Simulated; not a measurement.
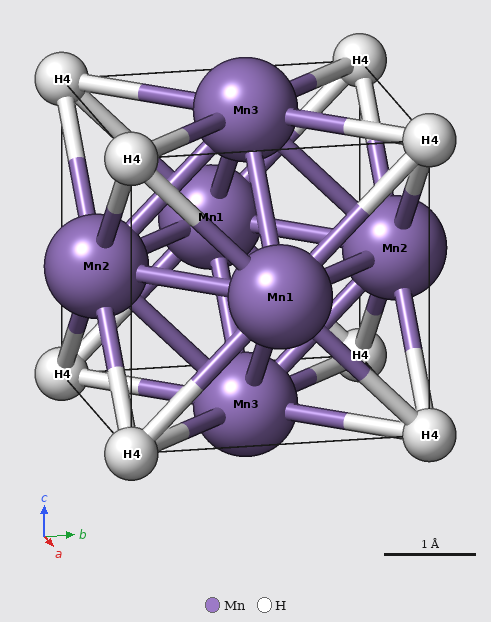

The structure as given in the input (ball-and-stick view of the cell of the calculation, seen slightly off an axis; atoms are numbered from 1 in the order of the input).

Single-point calculation of Mn3H

System: Mn3H (4 atoms in the cell).
Method: DFT, PBE, plane waves, PAW, spin-polarised.

The structure was made by swapping elements on the sites of another compound; it need not be a known phase. Figures and captions count atoms from 1; the log counts them from 0 in places.

## Input file
```yaml
crystal:
  lattice:
    - [3.3722540651, 0.0, 0.0]
    - [0.0, 3.3722540651, 0.0]
    - [0.0, 0.0, 3.3722540651]
  atoms:
    - { symbol: Mn, position: [0.0, 0.5, 0.5], spin: 0.9 }
    - { symbol: Mn, position: [0.5, 0.0, 0.5], spin: 0.9 }
    - { symbol: Mn, position: [0.5, 0.5, 0.0], spin: 0.9 }
    - { symbol: H, position: [0.0, 0.0, 0.0] }
basis:
  ecutwfc: "700 eV"
kpoints:
  mp_grid: { grid: [14, 14, 14] }
hamiltonian:
  xc: pbe
scf:
  occupations: { method: gaussian, width: 0.1 }
  eigensolver: { kind: davidson }
  n_extra_bands: 4
output:
  forces: true
  eigenvalues: true
  stress: true
magnetization:
  spin_polarized: true
```

Command:
```bash
dft run input.yaml --threads 1 --pin off --max-ram 2560MiB --backend cpu --events-out ev --progress --plain --runs-dir out
```

## What the program printed
```
Warning: the band count 27 (scf.n_extra_bands) hosts the net moment |M| = 2.7000 μB (N_el = 46) but caps the reachable moment at 2·n_bands − N_el = 8.0000 μB, below the 30 bands that the automatic rule leaves for it — a moment growing past the seed, or the majority channel's smearing tail, pins there with fewer empty majority states than that count leaves; raise or omit scf.n_extra_bands unless the cap is intended
scf.n_extra_bands = 4 over 23 filled bands (N_el = 46.0): the run solves 27 bands
Engine: dft, aarch64-unknown-linux-gnu
Pseudopotentials: kind: paw
Pseudopotential: Mn, paw, valence charge 15, recommended cutoff 420 eV (normal), Mn.paw
Pseudopotential: H, paw, valence charge 1, recommended cutoff 420 eV (normal), H.paw
Functional definition: PBE
  parameter kappa = 0.804
  parameter beta = 0.06672455060314922
  exchange = pbe_x(kappa = kappa, mu = beta*pi^2/3)
  correlation = pbe_c(beta = beta)
Crystal: 4 atoms, lattice volume = 38.350 Å³
Basis set: ecut = 700 eV, 1575 PW (Γ), exchange–correlation on 60×60×60 points (8 copies of the dense FFT grid, shifted against one another)
Bands: 27, of which v1, the nominal top of the filled ones, is band 23 counted from 1 (22 counted from 0)
Symmetry: 48 space group operations
Space group: Pm-3m (ITA 221), of the structure as read, at distance tolerance 3.4e-5 Å
Magnetic group: BNS 221.92 (UNI 1594), of the structure as read, at distance tolerance 3.4e-5 Å
k-points: 120 of 2744
Non-local potential: Mn, projectors of the file, l = 0: 3, l = 1: 2, l = 2: 3, l = 3: 1
Non-local potential: H, projectors of the file, l = 0: 2, l = 1: 1
PAW form: soft (Blöchl's): semilocal exchange-correlation on the pseudo side does not see the compensation charge
PAW one-centre angular grid: Mn, 590 points (default); XC on 64 Gauss nodes
PAW one-centre angular grid: H, 110 points (default); XC on 64 Gauss nodes
Initial density: superposition of atomic densities (chi_scale 0.1, normalization cell, long waves kept (reshape's long-wave potential 0.00 eV rms))
Starting moments: Σ|m| = 2.7 μB on 3 of 4 sites
Initial wavefunctions: pseudopotential atomic-orbital guess
Functional: x = pbe(κ = 0.804, μ = 0.2195149727645171), c = pbe(β = 0.06672455060314922)
iter 1 solved again at ethr=4.11e-3 eV; its pass at ethr=1.00e-1 eV (dr2=1.89e0 eV) is discarded
SCF iter   1: F=—  HF=-11705.251273 eV  |F-HF|=—  |Δ(HF+E_count)|=         —  Δρ=6.60e-2 (↑6.60e-2 ↓4.04e-2)  dr2=1.83e0  dr2_m=5.25e-1  M=1.299 μB ∫|m|=1.397 μB  β_m=0.30  ethr=4.11e-3  ⟨swp⟩=4.2  Hψ=34243  notcnv=0
Mixer restart at iter 1: flushing history
preconditioner: auto → Kerker (q_TF=auto, 2.812 Å⁻¹)  [metal: Δε(μ)=0.006 eV  Ē_g=4.018 eV  σ=0.100 eV  W_gap=0.03  n_scr=18 (ndim 8)  ℏωp=28.1 eV  f_vac=0.000  D(μ)=4.68/eV (n_scr^D=80)]
spin=Collinear: Kerker preconditioning applied to the charge; magnetization (m = ρ↑ − ρ↓) channel mixes plain (no charge-response kernel on spin).
SCF iter   2: F=—  HF=-11706.804722 eV  |F-HF|=—  |Δ(HF+E_count)|=    1.55e0  Δρ=3.74e-2 (↑3.74e-2 ↓2.95e-2)  dr2=1.09e0  dr2_m=1.54e-1  M=1.507 μB ∫|m|=1.586 μB  β_m=0.54  ethr=3.97e-3  ⟨swp⟩=2.0  Hψ=12962  notcnv=0
SCF iter   3: F=—  HF=-11709.218354 eV  |F-HF|=—  |Δ(HF+E_count)|=    2.41e0  Δρ=2.08e-2 (↑2.08e-2 ↓1.02e-2)  dr2=3.35e-1  dr2_m=4.21e-2  M=2.008 μB ∫|m|=2.055 μB  β_m=0.77  ethr=2.36e-3  ⟨swp⟩=3.7  Hψ=15909  notcnv=0  defer=32
SCF iter   4: F=—  HF=-11709.389633 eV  |F-HF|=—  |Δ(HF+E_count)|=   1.71e-1  Δρ=9.48e-3 (↑5.21e-3 ↓9.48e-3)  dr2=6.03e-2  dr2_m=9.72e-3  M=2.114 μB ∫|m|=2.166 μB  β_m=0.77  ethr=7.29e-4  ⟨swp⟩=5.2  Hψ=17797  notcnv=0  defer=51
SCF iter   5: F=—  HF=-11709.373293 eV  |F-HF|=—  |Δ(HF+E_count)|=   1.63e-2  Δρ=5.56e-3 (↑2.78e-3 ↓5.56e-3)  dr2=1.13e-2  dr2_m=3.78e-3  M=2.243 μB ∫|m|=2.301 μB  β_m=0.88  ethr=1.31e-4  ⟨swp⟩=4.6  Hψ=15719  notcnv=0  defer=46
SCF iter   6: F=—  HF=-11709.380179 eV  |F-HF|=—  |Δ(HF+E_count)|=   6.89e-3  Δρ=6.19e-3 (↑6.19e-3 ↓4.54e-3)  dr2=2.98e-2  dr2_m=3.78e-4  M=2.262 μB ∫|m|=2.328 μB  β_m=0.89  ethr=2.46e-5  ⟨swp⟩=5.4  Hψ=22183  notcnv=0  defer=8
SCF iter   7: F=—  HF=-11709.374374 eV  |F-HF|=—  |Δ(HF+E_count)|=   5.80e-3  Δρ=1.54e-3 (↑1.49e-3 ↓1.54e-3)  dr2=2.39e-3  dr2_m=4.61e-5  M=2.289 μB ∫|m|=2.355 μB  β_m=0.95  ethr=2.46e-5  ⟨swp⟩=4.5  Hψ=17865  notcnv=0  defer=7
iter 8 solved again at ethr=4.92e-7 eV; its pass at ethr=5.21e-6 eV (dr2=2.27e-4 eV) is discarded
SCF iter   8: F=—  HF=-11709.373795 eV  |F-HF|=—  |Δ(HF+E_count)|=   5.80e-4  Δρ=8.48e-4 (↑8.48e-4 ↓1.97e-4)  dr2=2.16e-4  dr2_m=6.20e-5  M=2.311 μB ∫|m|=2.379 μB  β_m=0.97  ethr=4.92e-7  ⟨swp⟩=3.9  Hψ=31404  notcnv=0  defer=1
SCF iter   9: F=—  HF=-11709.373764 eV  |F-HF|=—  |Δ(HF+E_count)|=   3.06e-5  Δρ=2.42e-4 (↑2.42e-4 ↓1.06e-4)  dr2=8.47e-6  dr2_m=9.09e-6  M=2.313 μB ∫|m|=2.381 μB  β_m=0.99  ethr=4.70e-7  ⟨swp⟩=4.0  Hψ=14734  notcnv=0
SCF iter  10: F=—  HF=-11709.373764 eV  |F-HF|=—  |Δ(HF+E_count)|=   3.48e-7  Δρ=1.19e-4 (↑1.19e-4 ↓1.69e-5)  dr2=5.54e-6  dr2_m=9.88e-7  M=2.313 μB ∫|m|=2.382 μB  β_m=0.87  ethr=1.84e-8  ⟨swp⟩=5.5  Hψ=20805  notcnv=0
SCF iter  11: F=—  HF=-11709.373765 eV  |F-HF|=—  |Δ(HF+E_count)|=   9.82e-7  Δρ=7.07e-5 (↑7.07e-5 ↓1.99e-5)  dr2=2.61e-6  dr2_m=2.43e-7  M=2.313 μB ∫|m|=2.382 μB  β_m=0.93  ethr=1.20e-8  ⟨swp⟩=2.0  Hψ=12139  notcnv=0  defer=2
SCF iter  12: F=—  HF=-11709.373766 eV  |F-HF|=—  |Δ(HF+E_count)|=   4.10e-7  Δρ=1.95e-5 (↑2.55e-6 ↓1.95e-5)  dr2=1.32e-7  dr2_m=3.35e-8  M=2.314 μB ∫|m|=2.382 μB  β_m=0.84  ethr=5.67e-9  ⟨swp⟩=4.7  Hψ=16712  notcnv=0
SCF iter  13: F=-11709.373766 eV  HF=-11709.373766 eV  |F-HF|=4.25e-8  |Δ(HF+E_count)|=   2.04e-9  Δρ=9.75e-6 (↑4.35e-6 ↓9.75e-6)  dr2=6.81e-8  dr2_m=3.29e-9  M=2.314 μB ∫|m|=2.382 μB  ethr=2.87e-10  ⟨swp⟩=4.3  Hψ=14323  notcnv=0
SCF 1 converged in 13 iterations: F = -11709.373766 eV  dr2 = 6.81e-8
  Residual-converged pass: ⟨swp⟩=3.5  Hψ=17266  notcnv=0  max |occ|·‖R‖ = 6.7e-6 eV (tolerance 6.7e-6 eV)  dr2=6.53e-8  dr2_m=4.50e-9  dr2_onsite=1.85e-8  max |Δocc| = 3.1e-8
  greatest PAW one-centre occupation: 1.000 electrons in one spin orbital (limit 2), on the Mn atom at site 2 (counted from 0), in its partial waves of l = 0
```

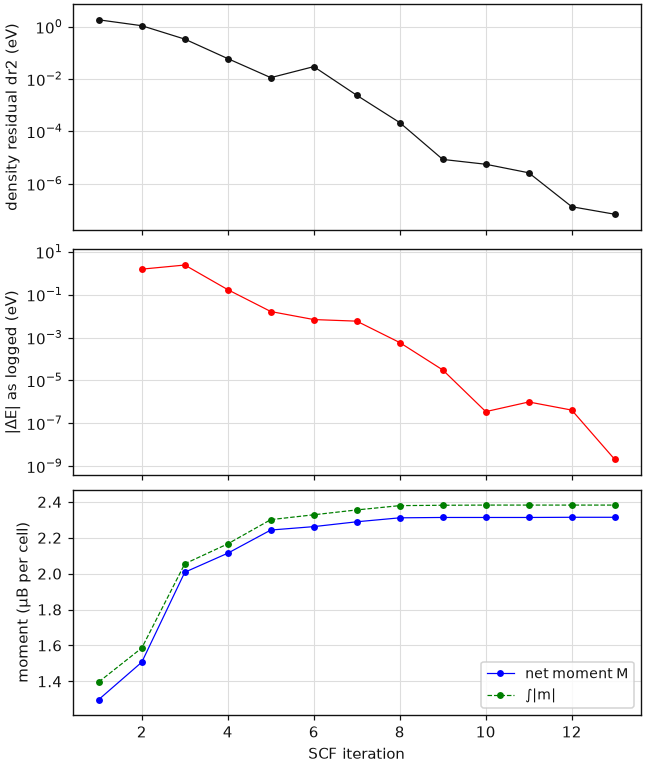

Convergence of the self-consistent field: density residual dr2, size of the energy change and magnetic moment against the SCF iteration. The residual comes down, with one marked jump up, by a factor of about 2.5, at step 6. The net moment goes from 1.3 to 2.3 μB per cell.

```
the search or the solves at the SCF's close seem to have found levels that the self-consistency loop had missed (the run counts 3). By its estimate they hold under 1e-12 electrons; where the run keeps them, the occupations were computed again with them
WARN: an SCF from ferrimagnetic starting moments (2.00, 2.00, -2.00, 0.00 Bohr magnetons, atom by atom) was not made, by what the run has read of turns of its moments that order reads lower: the deck asks for what bars it, or types moments that do (magnetization.spin_polarized, in the input reference, names some of the keys), or the run goes by scf.lower_state_search: light, the default, which as a rule tries one only behind a close that has lost an order of both signs, or on which an open d or half-filled 4f shell of a PAW file has lost a moment that was set nearer to Hund's than to what is left; or, under a Hubbard U, one that names an f shell that the input leaves bare beside given moments, or a larger moment for a shell of low spin that is given one. standard, with a start from the atoms, tries one behind each close (in a relaxation, ahead of its steps or at their end). To set out from that order, type those moments (crystal.atoms[].spin; where shells were raised to Hund's moment, beside crystal.symmetry.detect: false) under scf.lower_state_search: light. The bands of the close that named these starting moments, or of the one ahead of a search that led to it (under cold or Methfessel-Paxton smearing those of the Gaussian ahead of it) read a cost of -43.54 meV for the turn to them, carried on from a small turn (-43.54 by the pairs of d shells alone)
SCF converged after 13 iterations
Magnetization: 2.3135 μB (24.1568 up, 21.8432 down)
Absolute magnetization: 2.3823 μB (∫|ρ↑−ρ↓|, with the PAW one-centre terms)
Spin contamination: 0.0347 ħ² per cell (⟨S²⟩ above its minimum at these occupations)
Per-site moments (μB) at R_I (Å): [(0.750233805829291, 0.9836242833928959), (0.7502338058292913, 0.9836242833928959), (0.750233805829291, 0.9836242833928959), (-0.020922265592348173, 0.9836242833928959)]
Free energy (F): -11709.373766 eV
Harris-Foulkes:  -11709.373766 eV  (|F-HF|=4.25e-8)
Internal energy: -11709.350204 eV  (E = F + TS)
E sigma→0 (E₀):  -11709.361985 eV
Entropy (-TS):   -0.023561 eV (-5.890 meV/atom)
Fermi energy:    17.440025 eV
--- Per-component energies (eV) ---
  E_band       = -593.866793
  E_kinetic    = 938.440606
  E_local      = -5556.064119  (includes V_loc(G=0)·N_el)
  E_nonlocal   = 720.256343
  E_hartree    = 2324.010775
  E_xc         = -353.691747
  E_vxc        = -453.294732  (∫ρ·V_xc dr)
  E_paw        = -3896.390602  (= ΣΔE_a)
  E_vpaw       = -891.201820  (= ΣTr[D̂ρ^β])
  E_aug_tail   = 0.000000  (compensation charges beyond the density's cutoff)
  E_ewald      = -5885.911461
  E_smearing   = -0.023561  (= −TS)
  E_closure    = 0.000000  (closes the sum)
  Σ components = -11709.373766   (vs F -11709.373766, Δ=0.00e0)
--- Forces (eV/Å), atoms counted from 1 ---
  atom   1  Mn     0.00000000    -0.00000000     0.00000000
  atom   2  Mn     0.00000000    -0.00000000     0.00000000
  atom   3  Mn     0.00000000     0.00000000     0.00000000
  atom   4  H     -0.00000000     0.00000000    -0.00000000
  max |Σ_I F_I| component: 2.13e-28 eV/Å
--- Stress (GPa, compression-positive) ---
       -0.019611      -0.000000       0.000000
        0.000000      -0.019611       0.000000
        0.000000       0.000000      -0.019611
  P = ⅓ Tr σ = -0.0196 GPa (-0.196 kbar)
--- Band table (eV; the first three rows and the last of 240) ---
  k-point 0 ↑: bands = ["-62.3369", "-62.0963", "-62.0963", "-31.3383", "-31.3383", "-31.3383", "-30.8746", "-30.8746", "-30.8746", "-30.6260", "-30.6260", "-30.6260", "7.9995", "11.2223", "13.7584", "13.7584", "13.7584", "13.8069", "13.8069", "17.1896", "17.1896", "17.1896", "18.0570", "18.0570", "19.0288", "19.5791", "19.5791"]
  k-point 1 ↑: bands = ["-62.3342", "-62.0990", "-62.0963", "-31.3331", "-31.3331", "-31.3303", "-30.8762", "-30.8762", "-30.8753", "-30.6359", "-30.6297", "-30.6297", "8.0702", "11.2687", "13.7771", "13.7917", "13.7917", "13.8036", "13.8623", "17.1559", "17.1559", "17.1636", "18.0034", "18.0580", "18.9856", "19.3569", "19.3569"]
  k-point 2 ↑: bands = ["-62.3263", "-62.1068", "-62.0962", "-31.3182", "-31.3182", "-31.3067", "-30.8813", "-30.8813", "-30.8773", "-30.6650", "-30.6402", "-30.6402", "8.2793", "11.4015", "13.7840", "13.8312", "13.8906", "13.8906", "14.0247", "17.0562", "17.0562", "17.0891", "17.8474", "18.0595", "18.8586", "18.8876", "18.8876"]
  k-point 119 ↓: bands = ["-61.3064", "-61.3064", "-61.3064", "-30.7587", "-30.4347", "-30.4347", "-30.4347", "-29.7920", "-29.7920", "-29.7920", "-29.7782", "-29.7782", "10.8383", "13.6874", "13.6874", "13.6874", "16.3351", "16.3351", "16.3351", "18.1162", "18.1162", "18.1162", "18.2276", "18.6555", "18.6555", "18.8305", "18.8305"]
```

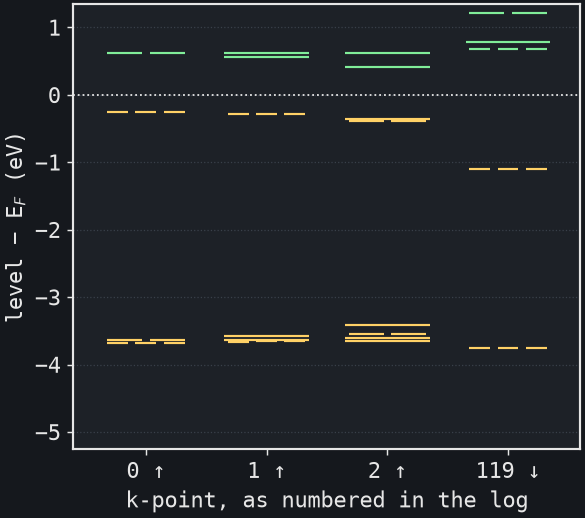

Kohn–Sham levels near the Fermi level (dotted) at the few k-points that the log prints; levels within 0.02 eV of each other stand side by side. The system is metallic on the full mesh.

## Summary

| quantity | value |
| --- | --- |
| outcome | converged |
| space group (tolerance 0.01 Å) | Pm-3m (221) |
| electrons treated | 46 |
| free energy | −11709.3738 eV |
| Fermi energy | 17.440 eV |
| gap on the k-point mesh | none (metallic) |
| net moment of the cell | 2.31 μB |
| integrated absolute moment | 2.38 μB |
| pressure | −0.02 GPa |
| largest force (length of the vector) | under 0.001 eV/Å |
| hardware | 1 thread of Arm Neoverse V2, 24 GiB of memory available, shared host |
| wall time | 53 s |
| peak memory | 0.56 GiB |

## Notes

Settings chosen away from the usual ones: basis.ecutwfc set to 700 eV (from 420); scf.eigensolver.kind set to davidson; scf.n_extra_bands set to 4. The electronic state found may not be the lowest one. Notes on the run: another magnetic order may lie lower.
